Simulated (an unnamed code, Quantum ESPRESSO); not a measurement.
# Work function of Zn(0001), 6 layers, part 2 of 6

How much energy does it take to lift an electron out of Zn(0001), 6 layers, and how far do the settings matter?

Quantum ESPRESSO 7.5; plane-wave DFT, PBE, GBRV ultrasoft pseudopotentials; cross-check by the unnamed code with PAW datasets.

So far. Step 2 (Relaxing the ions): The relaxation lowers the energy by 1 meV an atom. On the free atoms the largest force ends at 0.003 eV/Å.

## (3) Self-consistent run

One self-consistent run gives the Fermi level and the density from which pp.x builds the potential.

The input, scf.in:

```
&control
  prefix = 'scf'
  outdir = './out'
  pseudo_dir = './pseudo'
  calculation = 'scf'
  tprnfor = .true.
/
&system
  ibrav = 0
  nat = 6
  ntyp = 1
  ecutwfc = 40
  ecutrho = 200
  occupations = 'smearing'
  smearing = 'mv'
  degauss = 0.02
/
&electrons
  conv_thr = 1e-07
  mixing_beta = 0.4
  electron_maxstep = 120
  mixing_mode = 'local-TF'
/
ATOMIC_SPECIES
  Zn  65.3800  zn_pbe_v1.uspp.F.UPF
CELL_PARAMETERS angstrom
  2.66000000000000 0.00000000000000 0.00000000000000
  1.33000000000000 2.30362757406661 0.00000000000000
  0.00000000000000 0.00000000000000 28.34240000000000
ATOMIC_POSITIONS crystal
  Zn  0.666666666700 0.666666666700 0.277220082900
  Zn  0.000000000000 0.000000000000 0.366472866300
  Zn  0.666666666700 0.666666666700 0.456452523400
  Zn  0.000000000000 0.000000000000 0.543547476600
  Zn  0.666666666700 0.666666666700 0.633527133700
  Zn  0.000000000000 0.000000000000 0.722779917100
K_POINTS automatic
  12 12 1 0 0 0
```

Launch:

```console
> OMP_NUM_THREADS=1 mpirun -n 8 pw.x -nk 8 -in scf.in > scf.out
```

The program printed:

```text
[banner, memory and clock lines left out]
Program PWSCF v.7.5 starts
[citation notice left out]

[...]
Message from routine setup:
[...]
bravais-lattice index     =            0
     lattice parameter (alat)  =       5.0267  a.u.
     unit-cell volume          =    1171.9987 (a.u.)^3
     number of atoms/cell      =            6
     number of atomic types    =            1
     number of electrons       =       120.00
     number of Kohn-Sham states=           72
     kinetic-energy cutoff     =      40.0000  Ry
     charge density cutoff     =     200.0000  Ry
     scf convergence threshold =      1.0E-07
     mixing beta               =       0.4000
     number of iterations used =            8  local-TF  mixing
     Exchange-correlation= SLA  PW   PBE  PBE
                           (   1   4   3   4   0   0   0)

[...]
PseudoPot. # 1 for Zn read from file:
     ./pseudo/zn_pbe_v1.uspp.F.UPF
     Pseudo is Ultrasoft, Zval = 20.0
     Generated by new atomic code, or converted to UPF format
     Using radial grid of  943 points,  6 beta functions with:
                l(1) =   0
                l(2) =   0
                l(3) =   1
                l(4) =   1
                l(5) =   2
                l(6) =   2
     Q(r) pseudized with  8 coefficients,  rinner =    1.100   1.100   1.100
                                                       1.100   1.100

     atomic species   valence    mass     pseudopotential
     Zn               20.00    65.38000     Zn( 1.00)

     12 Sym. Ops., with inversion, found ( 6 have fractional translation)

[...]
number of k points=    19  Marzari-Vanderbilt smearing, width (Ry)=  0.0200
[...]
Dense  grid:    56077 G-vectors     FFT dimensions: (  24,  24, 243)

     Smooth grid:    39989 G-vectors     FFT dimensions: (  24,  24, 216)

     Initial potential from superposition of free atoms

     starting charge     119.9992, renormalised to     120.0000

     negative rho (up, down):  7.522E-04 0.000E+00
     Starting wfcs are   78 randomized atomic wfcs

     Self-consistent Calculation

     iteration #  1     ecut=    40.00 Ry     beta= 0.40
     Davidson diagonalization with overlap
     ethr =  1.00E-02,  avg # of iterations =  4.8

     Threshold (ethr) on eigenvalues was too large:
     Diagonalizing with lowered threshold

     Davidson diagonalization with overlap
     ethr =  1.52E-04,  avg # of iterations =  4.1

     negative rho (up, down):  7.463E-04 0.000E+00

     total energy              =   -2769.30236372 Ry
     estimated scf accuracy    <       0.18344173 Ry

     iteration #  2     ecut=    40.00 Ry     beta= 0.40
[...]
negative rho (up, down):  7.427E-04 0.000E+00

[...]
total energy              =   -2769.29629544 Ry
     estimated scf accuracy    <       0.05104834 Ry

     iteration #  3     ecut=    40.00 Ry     beta= 0.40
[...]
negative rho (up, down):  7.104E-04 0.000E+00

[...]
total energy              =   -2769.29973434 Ry
     estimated scf accuracy    <       0.00712396 Ry

     iteration #  4     ecut=    40.00 Ry     beta= 0.40
[...]
negative rho (up, down):  6.622E-04 0.000E+00

[...]
total energy              =   -2769.30001818 Ry
     estimated scf accuracy    <       0.00014378 Ry

     iteration #  5     ecut=    40.00 Ry     beta= 0.40
[...]
negative rho (up, down):  6.264E-04 0.000E+00

[...]
total energy              =   -2769.30003358 Ry
     estimated scf accuracy    <       0.00004664 Ry

     iteration #  6     ecut=    40.00 Ry     beta= 0.40
[...]
negative rho (up, down):  6.227E-04 0.000E+00

[...]
total energy              =   -2769.30003462 Ry
     estimated scf accuracy    <       0.00000394 Ry

     iteration #  7     ecut=    40.00 Ry     beta= 0.40
[...]
negative rho (up, down):  6.244E-04 0.000E+00

[...]
total energy              =   -2769.30003488 Ry
     estimated scf accuracy    <       0.00000114 Ry

     iteration #  8     ecut=    40.00 Ry     beta= 0.40
[...]
negative rho (up, down):  6.153E-04 0.000E+00

[...]
End of self-consistent calculation

          k = 0.0000 0.0000 0.0000 (  4931 PWs)   bands (ev):

  -121.4947-121.4942-121.4247-121.4247-121.2078-121.2078 -75.6478 -75.6415
   -75.6310 -75.6310 -75.6303 -75.6303 -75.5749 -75.5749 -75.5603 -75.5603
   -75.5603 -75.5603 -75.3707 -75.3707 -75.3379 -75.3379 -75.3379 -75.3379
    -5.0495  -4.5527  -4.0401  -3.5885  -3.3561  -3.3513  -2.7492  -2.6230
    -2.5465  -2.5465  -2.5241  -2.5241  -2.4593  -2.4593  -2.4573  -2.4573
    -2.4229  -2.2318  -2.2318  -2.2316  -2.2316  -2.1168  -2.1168  -2.0297
    -2.0297  -1.9701  -1.9701  -1.9526  -1.9526  -1.8415  -1.7566  -1.7566
    -1.7566  -1.7566  -0.7768   0.7903   2.3321   4.4079   6.4268   8.2337
     8.6400   9.6651   9.7270  11.6201  11.7403  13.9705  14.4315  16.6526

          k = 0.0000 0.0962 0.0000 (  4939 PWs)   bands (ev):

  -121.4945-121.4940-121.4245-121.4245-121.2076-121.2076 -75.6476 -75.6414
   -75.6329 -75.6322 -75.6316 -75.6308 -75.5747 -75.5747 -75.5622 -75.5622
   -75.5608 -75.5608 -75.3705 -75.3705 -75.3399 -75.3399 -75.3384 -75.3384
    -4.8440  -4.3519  -3.8557  -3.4609  -3.2459  -3.2392  -2.7310  -2.6142
    -2.5730  -2.5505  -2.4992  -2.4846  -2.4815  -2.4782  -2.4450  -2.4127
    -2.4106  -2.2612  -2.2571  -2.1876  -2.1865  -2.1757  -2.1386  -2.1304
    -2.0701  -2.0384  -2.0016  -1.9766  -1.9547  -1.8227  -1.7972  -1.7628
    -1.7628  -1.5774  -0.5768   0.9413   2.6063   4.6204   6.6263   8.4247
     8.8376   9.8620   9.9228  11.8181  11.9335  14.1717  14.6197  16.8613

[...]
the Fermi energy is     5.2668 ev

!    total energy              =   -2769.30003510 Ry
     estimated scf accuracy    <       0.00000001 Ry
     smearing contrib. (-TS)   =      -0.00144199 Ry
     internal energy E=F+TS    =   -2769.29859311 Ry

     The total energy is F=E-TS. E is the sum of the following terms:
     one-electron contribution =  -18642.52716273 Ry
     hartree contribution      =    9328.57693777 Ry
     xc contribution           =    -252.97821212 Ry
     ewald contribution        =    6797.62984397 Ry

     convergence has been achieved in   8 iterations

     Forces acting on atoms (cartesian axes, Ry/au):

     atom    1 type  1   force =     0.00000000    0.00000000    0.00017981
     atom    2 type  1   force =     0.00000000    0.00000000    0.00016714
     atom    3 type  1   force =     0.00000000    0.00000000   -0.00344298
     atom    4 type  1   force =     0.00000000    0.00000000    0.00344298
     atom    5 type  1   force =     0.00000000    0.00000000   -0.00016714
     atom    6 type  1   force =     0.00000000    0.00000000   -0.00017981

     Total force =     0.004881     Total SCF correction =     0.000467

[...]
```

Read from the output:

- Fermi energy: 5.267 eV

The run needed 8 iterations to bring the estimated error under 1e-07 Ry; the largest force on any atom, held or free, is 0.09 eV/Å.

## (4) Electrostatic potential

The vacuum level is read from the electrostatic potential (plot_num = 11), averaged over planes.

The input, pot.in:

```
&inputpp
  prefix = 'scf'
  outdir = './out'
  filplot = 'pot.dat'
  plot_num = 11
/
```

Launch:

```console
> OMP_NUM_THREADS=1 mpirun -n 8 pp.x -in pot.in > pot.out
```

The program printed:

```text
[banner, memory and clock lines left out]
Program POST-PROC v.7.5 starts

          URL

     ./out/scf.save/

     IMPORTANT: XC functional enforced from input :
     Exchange-correlation= PBE
                           (   1   4   3   4   0   0   0)
     Any further DFT definition will be discarded
     Please, verify this is what you really want

     negative rho (up, down):  6.153E-04 0.000E+00

     Calling punch_plot, plot_num =  11
     Writing data to file  pot.dat
     Message from routine chdens:
     namelist plot not found or invalid, exiting
```

This step gave:

- work function of the upper face: 4.026 eV
- slope of the potential above: 3.62e-4 eV/Å
- upper vacuum line continued to the top atoms, over the Fermi level: 4.024 eV
- work function of the lower face: 4.026 eV
- slope of the potential below: -2.57e-4 eV/Å
- lower vacuum line continued to the bottom atoms, over the Fermi level: 4.024 eV

The potential energy, planar mean oscillates, so the rows of the table below give means over windows of 2.57 Å about each position, cut where the curve ends. Its maxima inside the range that stand out by 2 % of the span (Å: eV): 9.1: 0.796, 11.7: 0.827, 14.2: 0.416, 16.7: 0.827, 19.2: 0.796. Its minima: 7.8: -15.1, 10.4: -15.4, 12.9: -15.5, 15.4: -15.5, 18.0: -15.4, 20.5: -15.1.

Electrostatic potential energy of an electron; zero at the Fermi level. Potential energy, planar mean against z; means over each step:

```csv
z (Å),"potential energy, planar mean (eV)"
1.28,4.03
3.85,4.02
6.42,-0.0818
8.99,-6.53
11.56,-6.51
14.13,-7.12
16.70,-6.52
19.27,-6.55
21.84,-0.610
24.41,4.02
26.98,4.03
```

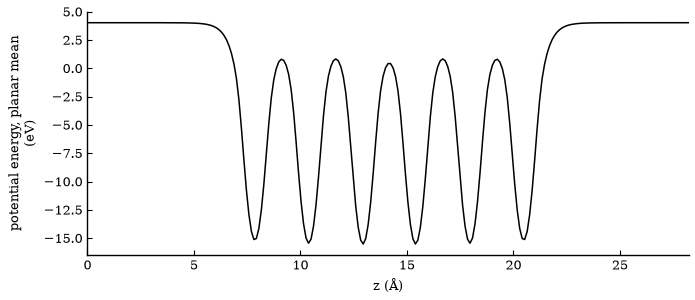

Potential energy, planar mean against z.

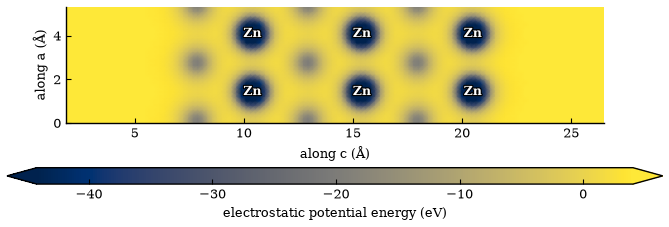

Electrostatic potential energy in the ca plane at fractional y = 0.000, with atoms of Zn within 0.2 Å of it. With pseudopotentials it is smooth inside the atoms' cores, unlike the true potential. The map starts off the cell's origin, so that atoms lie inside it. The far vacuum is left out of the map.

The vacuum is flat to 0.4 meV/Å, so its level is well defined. Inside the slab the curve depends on the local part of the pseudopotentials; only the vacuum level has a meaning of its own.

## (5) Macroscopic average

A running mean over one period damps the atomic wiggles and leaves the mean of this pseudopotential's potential.

The input, avg.in:

```
1
pot.dat
1.0
459
3
4.6647511441
```

Launch:

```console
> OMP_NUM_THREADS=1 average.x < avg.in > avg.out
```

The program printed:

```text
[banner, memory and clock lines left out]
Program AVERAGE v.7.5 starts

          URL

     Reading header from file  pot.dat
     Reading data from file  pot.dat
     Output written to file avg.dat

[...]
```

Read from the output:

| Property | Result |
| --- | --- |
| average.x's running mean inside the slab, on the run's own zero | -1.340 eV |
| mean potential by an exact Fourier window inside the slab, on the run's own zero | -1.345 eV |

The potential energy (planar mean) oscillates, so the rows of the table below give means over windows of 2.53 Å about each position, cut where the curve ends. Its maxima inside the range that stand out by 2 % of the span (Å: eV): 9.1: 0.801, 11.7: 0.826, 14.2: 0.448, 16.7: 0.826, 19.2: 0.801. Its minima: 7.8: -15.2, 10.4: -15.4, 13.0: -15.5, 15.4: -15.5, 17.9: -15.4, 20.5: -15.2.

Electrostatic potential energy of an electron; zero at the Fermi level; window 2.4685 Å. Potential energy against z; means over each step:

```csv
z (Å),planar mean (eV),running mean (eV)
1.26,4.03,4.03
3.79,4.02,4.01
6.33,0.702,-0.148
8.86,-6.39,-6.36
11.39,-6.39,-6.44
13.92,-6.95,-6.78
16.45,-6.40,-6.46
18.98,-6.44,-6.42
21.51,-3.03,-2.23
24.04,4.00,3.95
26.57,4.03,4.03
```

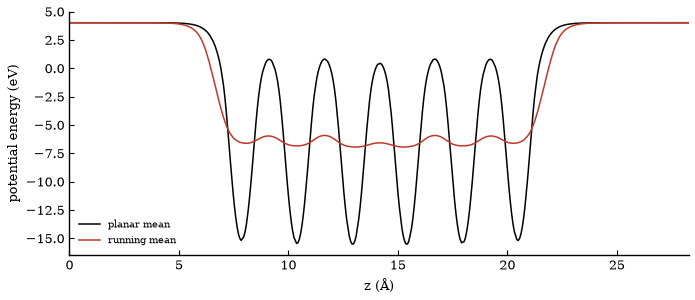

Potential energy, plotted against z.

Where the running mean is not flat inside, average.x's window, rounded to the grid, doesn't match the spacings there.

## (6) Valence density

plot_num = 0 writes the valence density.

The input, rho.in:

```
&inputpp
  prefix = 'scf'
  outdir = './out'
  filplot = 'rho.dat'
  plot_num = 0
/
```

Launch:

```console
> OMP_NUM_THREADS=1 mpirun -n 8 pp.x -in rho.in > rho.out
```

The program printed:

```text
[banner, memory and clock lines left out]
Program POST-PROC v.7.5 starts

          URL

     ./out/scf.save/

     IMPORTANT: XC functional enforced from input :
     Exchange-correlation= PBE
                           (   1   4   3   4   0   0   0)
     Any further DFT definition will be discarded
     Please, verify this is what you really want

     negative rho (up, down):  6.153E-04 0.000E+00

     Calling punch_plot, plot_num =   0
     Writing data to file  rho.dat
     Message from routine chdens:
     namelist plot not found or invalid, exiting
```

This step gave:

| Property | Result |
| --- | --- |
| electrons by integration | 120.0 e |

The valence density, planar mean oscillates, so the rows of the table below give means over windows of 2.57 Å about each position, cut where the curve ends. Its maxima inside the range that stand out by 2 % of the span (Å: e/Å³): 7.8: 4.86, 10.4: 4.94, 12.9: 4.94, 15.4: 4.94, 18.0: 4.94, 20.5: 4.86. Its minima: 9.1: 0.135, 11.7: 0.133, 14.2: 0.148, 16.7: 0.133, 19.2: 0.135.

Mean over planes. Table of valence density, planar mean by z; means over each step:

```csv
z (Å),"valence density, planar mean (e/Å³)"
3.85,2.5e-4
6.42,0.377
8.99,1.34
11.56,1.30
14.13,1.45
16.70,1.31
19.27,1.34
21.84,0.501
24.41,3.0e-4
```

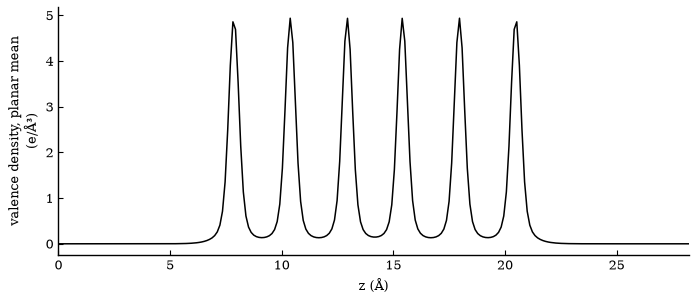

Valence density, planar mean against z.

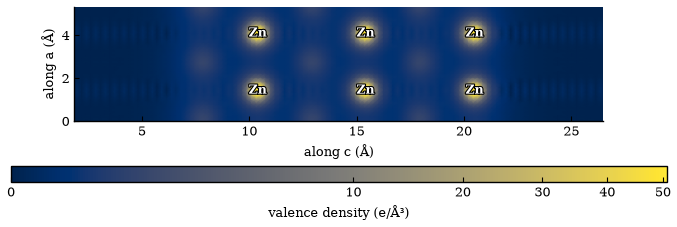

Valence density in the ca plane at fractional y = 0.000, with atoms of Zn within 0.2 Å of it. It is the smooth field of the valence electrons, not physical close to the nuclei. The map starts off the cell's origin, so that atoms lie inside it. The colour scale is stretched toward low values. The far vacuum is left out of the map.

The density integrates to 120.000 electrons, as the 120 of the input ask.

[end of part 2 of 6]

[Logs are printed without paths, hosts, clocks, repeated set-up lines and the standing remarks that a program may print on its own settings, such as how far it seeks lower states.]

[Hosts, paths, dates, database ids (printed as entryN), source tags and the programs' standing remarks are cut or masked in the printed files.]

[Maps of the electrostatic potential energy from the unnamed code leave out the sawtooth potential of an applied field or a dipole correction, so their vacuum need not be flat; planar profiles and work functions include it.]
